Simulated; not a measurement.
## Molecular dynamics, with input and output: HfHCl2OF (part 1 of 4)

The run: molecular dynamics of HfHCl2OF. Method and program: RKS PBE-D4/def2-SVP.

It belongs to a series of runs on one base structure; here: dynamics from the start. Figures and captions count atoms from 1; the log counts them from 0 in places.

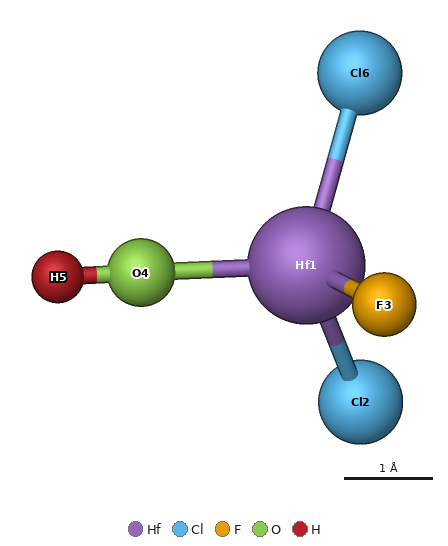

Figure 1. The input geometry (ball-and-stick view, seen at a tilt; atoms are numbered from 1 in the order of the input). Sticks mark near contacts.

## Input file
```yaml
crystal:
  periodic: [false, false, false]
  atoms:
    - { symbol: Hf, position_ang: [-0.081348, -0.116551, 0.022404] }
    - { symbol: Cl, position_ang: [0.000323, -0.036278, 2.381075] }
    - { symbol: F, position_ang: [1.686403, 0.105083, -0.67331] }
    - { symbol: O, position_ang: [-1.177932, 1.298115, -0.626064] }
    - { symbol: H, position_ang: [-1.708075, 2.027973, -0.971362] }
    - { symbol: Cl, position_ang: [-0.946972, -2.187141, -0.712244] }
basis:
  gaussian: { orbitals: def2-SVP }
hamiltonian:
  xc: pbe
  dispersion: d4
md:
  timestep: 1.0
  n_steps: 100
  ensemble: nvt_nose_hoover
  temperature: 500.0
  initial_velocities: maxwell_boltzmann
  seed: 14696
  nose_hoover: { tau: 50.0, chain_length: 5 }
```

Run as:
```bash
dft run input.yaml --threads 2 --pin off --max-ram 3072MiB --backend cpu --events-out ev --progress --plain --runs-dir out
```

## What the program printed
```
Engine: dft, aarch64-unknown-linux-gnu
Functional definition: PBE
  parameter kappa = 0.804
  parameter beta = 0.06672455060314922
  exchange = pbe_x(kappa = kappa, mu = beta*pi^2/3)
  correlation = pbe_c(beta = beta)
1053 factors; their error is unknown
mean field evaluation 1: about -31106.8197 eV, gradient 6.9e1 eV
mean field evaluation 2: about -30987.4463 eV, gradient 2.4e2 eV
mean field evaluation 4: about -31114.7219 eV, gradient 1.2e1 eV
mean field evaluation 8: about -31115.0892 eV, gradient 2.0e-1 eV
mean field evaluation 16: about -31115.0049 eV, gradient 2.8e-4 eV
mean field -31115.00492221 eV, -1143.4553403836 hartree, gradient 6.3e-5 eV, S^2 0.000000; 0 other end points of the search recorded, 0 dependent functions left out
the calculation of the forces begins
reference -31115.00499551 eV, -1143.4553430773 hartree; 32, 32 occupied and 69, 69 virtual orbitals, 1053 factors
md step     0: t =     0.00 fs  T =   500.0 K  F+E_penalty+E_count = -31115.14980313 eV  E_kin = 0.258520 eV  conserved = -31114.89128314 eV  (27 SCF iters)
these checks for a lower state are left out or cut short: starts, cluster_reference, orbital_swaps, neighbouring_geometries, increment
1053 factors; their error is unknown
mean field -31114.99601809 eV, -1143.4550131631 hartree, gradient 9.7e-6 eV, S^2 0.000000; 0 other end points of the search recorded, 0 dependent functions left out
the calculation of the forces begins
reference -31114.99609131 eV, -1143.4550158538 hartree; 32, 32 occupied and 69, 69 virtual orbitals, 1053 factors
md step     1: t =     1.00 fs  T =   485.1 K  F+E_penalty+E_count = -31115.14100190 eV  E_kin = 0.250836 eV  conserved = -31114.89016696 eV  (30 SCF iters, 3 dispersion substeps)
[... from here on the SCF iterations and repeated set-up lines of each step are left out, up to the last step ...]
md step     2: t =     2.00 fs  T =   464.1 K  F+E_penalty+E_count = -31115.12894789 eV  E_kin = 0.239937 eV  conserved = -31114.88901855 eV  (31 SCF iters, 3 dispersion substeps)
md step     3: t =     3.00 fs  T =   465.8 K  F+E_penalty+E_count = -31115.13032535 eV  E_kin = 0.240830 eV  conserved = -31114.88952225 eV  (31 SCF iters, 3 dispersion substeps)
md step     4: t =     4.00 fs  T =   477.4 K  F+E_penalty+E_count = -31115.13774045 eV  E_kin = 0.246826 eV  conserved = -31114.89097396 eV  (30 SCF iters, 3 dispersion substeps)
md step     5: t =     5.00 fs  T =   464.4 K  F+E_penalty+E_count = -31115.13089767 eV  E_kin = 0.240115 eV  conserved = -31114.89088482 eV  (30 SCF iters, 3 dispersion substeps)
md step     6: t =     6.00 fs  T =   432.4 K  F+E_penalty+E_count = -31115.11240692 eV  E_kin = 0.223573 eV  conserved = -31114.88899099 eV  (30 SCF iters, 3 dispersion substeps)
md step     7: t =     7.00 fs  T =   423.1 K  F+E_penalty+E_count = -31115.10778649 eV  E_kin = 0.218782 eV  conserved = -31114.88923699 eV  (31 SCF iters, 3 dispersion substeps)
md step     8: t =     8.00 fs  T =   431.7 K  F+E_penalty+E_count = -31115.11389636 eV  E_kin = 0.223203 eV  conserved = -31114.89102772 eV  (30 SCF iters, 3 dispersion substeps)
md step     9: t =     9.00 fs  T =   418.0 K  F+E_penalty+E_count = -31115.10633200 eV  E_kin = 0.216112 eV  conserved = -31114.89068073 eV  (30 SCF iters, 3 dispersion substeps)
md step    10: t =    10.00 fs  T =   386.8 K  F+E_penalty+E_count = -31115.08860139 eV  E_kin = 0.200003 eV  conserved = -31114.88920788 eV  (31 SCF iters, 3 dispersion substeps)
md step    11: t =    11.00 fs  T =   374.0 K  F+E_penalty+E_count = -31115.08158058 eV  E_kin = 0.193380 eV  conserved = -31114.88898533 eV  (31 SCF iters, 3 dispersion substeps)
md step    12: t =    12.00 fs  T =   385.3 K  F+E_penalty+E_count = -31115.08855020 eV  E_kin = 0.199237 eV  conserved = -31114.89031325 eV  (31 SCF iters, 3 dispersion substeps)
md step    13: t =    13.00 fs  T =   387.8 K  F+E_penalty+E_count = -31115.09041566 eV  E_kin = 0.200512 eV  conserved = -31114.89116086 eV  (31 SCF iters, 3 dispersion substeps)
md step    14: t =    14.00 fs  T =   364.2 K  F+E_penalty+E_count = -31115.07645747 eV  E_kin = 0.188330 eV  conserved = -31114.88967148 eV  (31 SCF iters, 3 dispersion substeps)
md step    15: t =    15.00 fs  T =   349.7 K  F+E_penalty+E_count = -31115.06763195 eV  E_kin = 0.180812 eV  conserved = -31114.88867822 eV  (31 SCF iters, 3 dispersion substeps)
md step    16: t =    16.00 fs  T =   365.0 K  F+E_penalty+E_count = -31115.07691157 eV  E_kin = 0.188715 eV  conserved = -31114.89041512 eV  (30 SCF iters, 3 dispersion substeps)
md step    17: t =    17.00 fs  T =   372.8 K  F+E_penalty+E_count = -31115.08121800 eV  E_kin = 0.192730 eV  conserved = -31114.89112282 eV  (48 SCF iters, 3 dispersion substeps)
md step    18: t =    18.00 fs  T =   353.4 K  F+E_penalty+E_count = -31115.06943128 eV  E_kin = 0.182719 eV  conserved = -31114.88979794 eV  (31 SCF iters, 3 dispersion substeps)
md step    19: t =    19.00 fs  T =   336.7 K  F+E_penalty+E_count = -31115.05945262 eV  E_kin = 0.174110 eV  conserved = -31114.88890213 eV  (31 SCF iters, 3 dispersion substeps)
md step    20: t =    20.00 fs  T =   345.6 K  F+E_penalty+E_count = -31115.06432699 eV  E_kin = 0.178687 eV  conserved = -31114.88971775 eV  (31 SCF iters, 3 dispersion substeps)
md step    21: t =    21.00 fs  T =   359.1 K  F+E_penalty+E_count = -31115.07213294 eV  E_kin = 0.185691 eV  conserved = -31114.89110504 eV  (31 SCF iters, 3 dispersion substeps)
md step    22: t =    22.00 fs  T =   345.2 K  F+E_penalty+E_count = -31115.06379430 eV  E_kin = 0.178505 eV  conserved = -31114.89058380 eV  (31 SCF iters, 3 dispersion substeps)
md step    23: t =    23.00 fs  T =   319.0 K  F+E_penalty+E_count = -31115.04779354 eV  E_kin = 0.164955 eV  conserved = -31114.88877666 eV  (31 SCF iters, 3 dispersion substeps)
md step    24: t =    24.00 fs  T =   319.8 K  F+E_penalty+E_count = -31115.04827483 eV  E_kin = 0.165342 eV  conserved = -31114.88954279 eV  (31 SCF iters, 3 dispersion substeps)
md step    25: t =    25.00 fs  T =   331.6 K  F+E_penalty+E_count = -31115.05524281 eV  E_kin = 0.171445 eV  conserved = -31114.89115020 eV  (31 SCF iters, 3 dispersion substeps)
md step    26: t =    26.00 fs  T =   316.7 K  F+E_penalty+E_count = -31115.04609701 eV  E_kin = 0.163772 eV  conserved = -31114.89046851 eV  (31 SCF iters, 3 dispersion substeps)
md step    27: t =    27.00 fs  T =   287.7 K  F+E_penalty+E_count = -31115.02888311 eV  E_kin = 0.148749 eV  conserved = -31114.88906965 eV  (31 SCF iters, 3 dispersion substeps)
md step    28: t =    28.00 fs  T =   278.9 K  F+E_penalty+E_count = -31115.02355631 eV  E_kin = 0.144207 eV  conserved = -31114.88908633 eV  (31 SCF iters, 3 dispersion substeps)
md step    29: t =    29.00 fs  T =   290.2 K  F+E_penalty+E_count = -31115.02990759 eV  E_kin = 0.150030 eV  conserved = -31114.89048113 eV  (31 SCF iters, 3 dispersion substeps)
md step    30: t =    30.00 fs  T =   287.2 K  F+E_penalty+E_count = -31115.02801978 eV  E_kin = 0.148484 eV  conserved = -31114.89107943 eV  (31 SCF iters, 3 dispersion substeps)
md step    31: t =    31.00 fs  T =   259.0 K  F+E_penalty+E_count = -31115.01082528 eV  E_kin = 0.133923 eV  conserved = -31114.88939552 eV  (31 SCF iters, 3 dispersion substeps)
md step    32: t =    32.00 fs  T =   244.8 K  F+E_penalty+E_count = -31115.00180535 eV  E_kin = 0.126563 eV  conserved = -31114.88867360 eV  (31 SCF iters, 3 dispersion substeps)
md step    33: t =    33.00 fs  T =   259.9 K  F+E_penalty+E_count = -31115.01046454 eV  E_kin = 0.134391 eV  conserved = -31114.89051024 eV  (31 SCF iters, 3 dispersion substeps)
md step    34: t =    34.00 fs  T =   264.4 K  F+E_penalty+E_count = -31115.01213933 eV  E_kin = 0.136709 eV  conserved = -31114.89097921 eV  (31 SCF iters, 3 dispersion substeps)
md step    35: t =    35.00 fs  T =   243.3 K  F+E_penalty+E_count = -31114.99866303 eV  E_kin = 0.125797 eV  conserved = -31114.88955673 eV  (31 SCF iters, 3 dispersion substeps)
md step    36: t =    36.00 fs  T =   229.1 K  F+E_penalty+E_count = -31114.98938969 eV  E_kin = 0.118466 eV  conserved = -31114.88874402 eV  (31 SCF iters, 3 dispersion substeps)
md step    37: t =    37.00 fs  T =   242.9 K  F+E_penalty+E_count = -31114.99621333 eV  E_kin = 0.125565 eV  conserved = -31114.88966631 eV  (31 SCF iters, 3 dispersion substeps)
md step    38: t =    38.00 fs  T =   261.1 K  F+E_penalty+E_count = -31115.00566724 eV  E_kin = 0.134983 eV  conserved = -31114.89105577 eV  (31 SCF iters, 3 dispersion substeps)
md step    39: t =    39.00 fs  T =   251.7 K  F+E_penalty+E_count = -31114.99871342 eV  E_kin = 0.130146 eV  conserved = -31114.89038863 eV  (31 SCF iters, 3 dispersion substeps)
md step    40: t =    40.00 fs  T =   233.1 K  F+E_penalty+E_count = -31114.98582126 eV  E_kin = 0.120541 eV  conserved = -31114.88854470 eV  (31 SCF iters, 3 dispersion substeps)
md step    41: t =    41.00 fs  T =   245.2 K  F+E_penalty+E_count = -31114.99152403 eV  E_kin = 0.126773 eV  conserved = -31114.88951539 eV  (31 SCF iters, 3 dispersion substeps)
md step    42: t =    42.00 fs  T =   267.6 K  F+E_penalty+E_count = -31115.00308140 eV  E_kin = 0.138370 eV  conserved = -31114.89116596 eV  (31 SCF iters, 3 dispersion substeps)
md step    43: t =    43.00 fs  T =   260.8 K  F+E_penalty+E_count = -31114.99692411 eV  E_kin = 0.134845 eV  conserved = -31114.89035429 eV  (31 SCF iters, 3 dispersion substeps)
md step    44: t =    44.00 fs  T =   239.4 K  F+E_penalty+E_count = -31114.98262462 eV  E_kin = 0.123803 eV  conserved = -31114.88889993 eV  (31 SCF iters, 3 dispersion substeps)
md step    45: t =    45.00 fs  T =   239.5 K  F+E_penalty+E_count = -31114.98092282 eV  E_kin = 0.123806 eV  conserved = -31114.88900290 eV  (31 SCF iters, 3 dispersion substeps)
md step    46: t =    46.00 fs  T =   258.4 K  F+E_penalty+E_count = -31114.99032597 eV  E_kin = 0.133625 eV  conserved = -31114.89055151 eV  (31 SCF iters, 3 dispersion substeps)
md step    47: t =    47.00 fs  T =   258.2 K  F+E_penalty+E_count = -31114.98865338 eV  E_kin = 0.133493 eV  conserved = -31114.89113754 eV  (31 SCF iters, 3 dispersion substeps)
md step    48: t =    48.00 fs  T =   228.1 K  F+E_penalty+E_count = -31114.96904781 eV  E_kin = 0.117914 eV  conserved = -31114.88919504 eV  (49 SCF iters, 3 dispersion substeps)
md step    49: t =    49.00 fs  T =   212.3 K  F+E_penalty+E_count = -31114.95829085 eV  E_kin = 0.109790 eV  conserved = -31114.88853098 eV  (31 SCF iters, 3 dispersion substeps)
md step    50: t =    50.00 fs  T =   225.3 K  F+E_penalty+E_count = -31114.96508056 eV  E_kin = 0.116508 eV  conserved = -31114.89064500 eV  (31 SCF iters, 3 dispersion substeps)
md step    51: t =    51.00 fs  T =   220.9 K  F+E_penalty+E_count = -31114.96095670 eV  E_kin = 0.114226 eV  conserved = -31114.89096998 eV  (31 SCF iters, 3 dispersion substeps)
md step    52: t =    52.00 fs  T =   186.1 K  F+E_penalty+E_count = -31114.93918469 eV  E_kin = 0.096207 eV  conserved = -31114.88927362 eV  (31 SCF iters, 3 dispersion substeps)
md step    53: t =    53.00 fs  T =   159.7 K  F+E_penalty+E_count = -31114.92289983 eV  E_kin = 0.082581 eV  conserved = -31114.88843328 eV  (31 SCF iters, 3 dispersion substeps)
md step    54: t =    54.00 fs  T =   164.0 K  F+E_penalty+E_count = -31114.92449776 eV  E_kin = 0.084817 eV  conserved = -31114.88957036 eV  (31 SCF iters, 3 dispersion substeps)
md step    55: t =    55.00 fs  T =   170.4 K  F+E_penalty+E_count = -31114.92739749 eV  E_kin = 0.088115 eV  conserved = -31114.89107903 eV  (31 SCF iters, 3 dispersion substeps)
md step    56: t =    56.00 fs  T =   144.4 K  F+E_penalty+E_count = -31114.91103591 eV  E_kin = 0.074682 eV  conserved = -31114.89001420 eV  (31 SCF iters, 3 dispersion substeps)
md step    57: t =    57.00 fs  T =   113.4 K  F+E_penalty+E_count = -31114.89130755 eV  E_kin = 0.058642 eV  conserved = -31114.88790920 eV  (31 SCF iters, 3 dispersion substeps)
md step    58: t =    58.00 fs  T =   122.4 K  F+E_penalty+E_count = -31114.89594114 eV  E_kin = 0.063281 eV  conserved = -31114.88940673 eV  (31 SCF iters, 3 dispersion substeps)
md step    59: t =    59.00 fs  T =   140.9 K  F+E_penalty+E_count = -31114.90548503 eV  E_kin = 0.072869 eV  conserved = -31114.89110024 eV  (31 SCF iters, 3 dispersion substeps)
md step    60: t =    60.00 fs  T =   126.7 K  F+E_penalty+E_count = -31114.89502645 eV  E_kin = 0.065525 eV  conserved = -31114.88980965 eV  (31 SCF iters, 3 dispersion substeps)
md step    61: t =    61.00 fs  T =   104.6 K  F+E_penalty+E_count = -31114.88036353 eV  E_kin = 0.054100 eV  conserved = -31114.88819542 eV  (31 SCF iters, 3 dispersion substeps)
md step    62: t =    62.00 fs  T =   115.4 K  F+E_penalty+E_count = -31114.88474520 eV  E_kin = 0.059666 eV  conserved = -31114.88860173 eV  (31 SCF iters, 3 dispersion substeps)
md step    63: t =    63.00 fs  T =   149.4 K  F+E_penalty+E_count = -31114.90229044 eV  E_kin = 0.077240 eV  conserved = -31114.89053697 eV  (31 SCF iters, 3 dispersion substeps)
md step    64: t =    64.00 fs  T =   159.0 K  F+E_penalty+E_count = -31114.90528104 eV  E_kin = 0.082214 eV  conserved = -31114.89089096 eV  (31 SCF iters, 3 dispersion substeps)
md step    65: t =    65.00 fs  T =   139.4 K  F+E_penalty+E_count = -31114.89022021 eV  E_kin = 0.072058 eV  conserved = -31114.88829296 eV  (31 SCF iters, 3 dispersion substeps)
md step    66: t =    66.00 fs  T =   147.6 K  F+E_penalty+E_count = -31114.89204690 eV  E_kin = 0.076304 eV  conserved = -31114.88812861 eV  (31 SCF iters, 3 dispersion substeps)
md step    67: t =    67.00 fs  T =   188.0 K  F+E_penalty+E_count = -31114.91296246 eV  E_kin = 0.097196 eV  conserved = -31114.89082465 eV  (30 SCF iters, 3 dispersion substeps)
md step    68: t =    68.00 fs  T =   200.4 K  F+E_penalty+E_count = -31114.91605187 eV  E_kin = 0.103594 eV  conserved = -31114.89063812 eV  (30 SCF iters, 3 dispersion substeps)
md step    69: t =    69.00 fs  T =   180.0 K  F+E_penalty+E_count = -31114.90031227 eV  E_kin = 0.093060 eV  conserved = -31114.88850999 eV  (30 SCF iters, 3 dispersion substeps)
md step    70: t =    70.00 fs  T =   176.8 K  F+E_penalty+E_count = -31114.89508784 eV  E_kin = 0.091388 eV  conserved = -31114.88785318 eV  (31 SCF iters, 3 dispersion substeps)
md step    71: t =    71.00 fs  T =   208.9 K  F+E_penalty+E_count = -31114.91023489 eV  E_kin = 0.108013 eV  conserved = -31114.88950490 eV  (31 SCF iters, 3 dispersion substeps)
md step    72: t =    72.00 fs  T =   234.4 K  F+E_penalty+E_count = -31114.92149552 eV  E_kin = 0.121178 eV  conserved = -31114.89118288 eV  (31 SCF iters, 3 dispersion substeps)
md step    73: t =    73.00 fs  T =   215.2 K  F+E_penalty+E_count = -31114.90618733 eV  E_kin = 0.111284 eV  conserved = -31114.88937515 eV  (31 SCF iters, 3 dispersion substeps)
md step    74: t =    74.00 fs  T =   195.3 K  F+E_penalty+E_count = -31114.89028862 eV  E_kin = 0.100995 eV  conserved = -31114.88702332 eV  (31 SCF iters, 3 dispersion substeps)
md step    75: t =    75.00 fs  T =   224.3 K  F+E_penalty+E_count = -31114.90441848 eV  E_kin = 0.115977 eV  conserved = -31114.88945105 eV  (31 SCF iters, 3 dispersion substeps)
md step    76: t =    76.00 fs  T =   252.5 K  F+E_penalty+E_count = -31114.91696553 eV  E_kin = 0.130572 eV  conserved = -31114.89106547 eV  (31 SCF iters, 3 dispersion substeps)
md step    77: t =    77.00 fs  T =   235.6 K  F+E_penalty+E_count = -31114.90256670 eV  E_kin = 0.121813 eV  conserved = -31114.88909402 eV  (31 SCF iters, 3 dispersion substeps)
md step    78: t =    78.00 fs  T =   213.9 K  F+E_penalty+E_count = -31114.88625223 eV  E_kin = 0.110594 eV  conserved = -31114.88729497 eV  (31 SCF iters, 3 dispersion substeps)
md step    79: t =    79.00 fs  T =   234.3 K  F+E_penalty+E_count = -31114.89436274 eV  E_kin = 0.121157 eV  conserved = -31114.88803628 eV  (31 SCF iters, 3 dispersion substeps)
md step    80: t =    80.00 fs  T =   278.4 K  F+E_penalty+E_count = -31114.91600872 eV  E_kin = 0.143947 eV  conserved = -31114.89043085 eV  (49 SCF iters, 3 dispersion substeps)
md step    81: t =    81.00 fs  T =   287.5 K  F+E_penalty+E_count = -31114.91710494 eV  E_kin = 0.148669 eV  conserved = -31114.89057497 eV  (31 SCF iters, 3 dispersion substeps)
md step    82: t =    82.00 fs  T =   264.4 K  F+E_penalty+E_count = -31114.89817092 eV  E_kin = 0.136705 eV  conserved = -31114.88714169 eV  (31 SCF iters, 3 dispersion substeps)
md step    83: t =    83.00 fs  T =   284.0 K  F+E_penalty+E_count = -31114.90523299 eV  E_kin = 0.146852 eV  conserved = -31114.88742382 eV  (31 SCF iters, 3 dispersion substeps)
md step    84: t =    84.00 fs  T =   341.8 K  F+E_penalty+E_count = -31114.93481307 eV  E_kin = 0.176740 eV  conserved = -31114.89078619 eV  (31 SCF iters, 3 dispersion substeps)
md step    85: t =    85.00 fs  T =   361.6 K  F+E_penalty+E_count = -31114.94049034 eV  E_kin = 0.186976 eV  conserved = -31114.89015564 eV  (31 SCF iters, 3 dispersion substeps)
md step    86: t =    86.00 fs  T =   346.9 K  F+E_penalty+E_count = -31114.92657673 eV  E_kin = 0.179382 eV  conserved = -31114.88758863 eV  (31 SCF iters, 3 dispersion substeps)
md step    87: t =    87.00 fs  T =   359.8 K  F+E_penalty+E_count = -31114.92910472 eV  E_kin = 0.186016 eV  conserved = -31114.88702546 eV  (31 SCF iters, 3 dispersion substeps)
md step    88: t =    88.00 fs  T =   415.9 K  F+E_penalty+E_count = -31114.95658539 eV  E_kin = 0.215018 eV  conserved = -31114.88917448 eV  (31 SCF iters, 3 dispersion substeps)
md step    89: t =    89.00 fs  T =   459.8 K  F+E_penalty+E_count = -31114.97742088 eV  E_kin = 0.237718 eV  conserved = -31114.89120702 eV  (31 SCF iters, 3 dispersion substeps)
md step    90: t =    90.00 fs  T =   447.9 K  F+E_penalty+E_count = -31114.96513981 eV  E_kin = 0.231605 eV  conserved = -31114.88882670 eV  (31 SCF iters, 3 dispersion substeps)
md step    91: t =    91.00 fs  T =   439.0 K  F+E_penalty+E_count = -31114.95442980 eV  E_kin = 0.227005 eV  conserved = -31114.88618444 eV  (31 SCF iters, 3 dispersion substeps)
md step    92: t =    92.00 fs  T =   487.1 K  F+E_penalty+E_count = -31114.97923615 eV  E_kin = 0.251856 eV  conserved = -31114.88952824 eV  (31 SCF iters, 3 dispersion substeps)
md step    93: t =    93.00 fs  T =   523.0 K  F+E_penalty+E_count = -31114.99596005 eV  E_kin = 0.270387 eV  conserved = -31114.89117348 eV  (30 SCF iters, 3 dispersion substeps)
md step    94: t =    94.00 fs  T =   499.3 K  F+E_penalty+E_count = -31114.97798316 eV  E_kin = 0.258173 eV  conserved = -31114.88866763 eV  (30 SCF iters, 3 dispersion substeps)
md step    95: t =    95.00 fs  T =   470.2 K  F+E_penalty+E_count = -31114.95811058 eV  E_kin = 0.243107 eV  conserved = -31114.88674740 eV  (31 SCF iters, 3 dispersion substeps)
md step    96: t =    96.00 fs  T =   485.9 K  F+E_penalty+E_count = -31114.96468063 eV  E_kin = 0.251246 eV  conserved = -31114.88784754 eV  (31 SCF iters, 3 dispersion substeps)
md step    97: t =    97.00 fs  T =   517.6 K  F+E_penalty+E_count = -31114.98127863 eV  E_kin = 0.267642 eV  conserved = -31114.89067910 eV  (31 SCF iters, 3 dispersion substeps)
md step    98: t =    98.00 fs  T =   498.0 K  F+E_penalty+E_count = -31114.96839136 eV  E_kin = 0.257463 eV  conserved = -31114.89046726 eV  (30 SCF iters, 3 dispersion substeps)
```

Timing: the PBE-D4/def2-SVP dynamics run behind this (6 atoms in its input) needed 3.6 min (wall time) on 2 threads of Arm Neoverse V1, with a peak memory of 0.17 GiB. The host was shared, so the time is rough. The program was a development build.
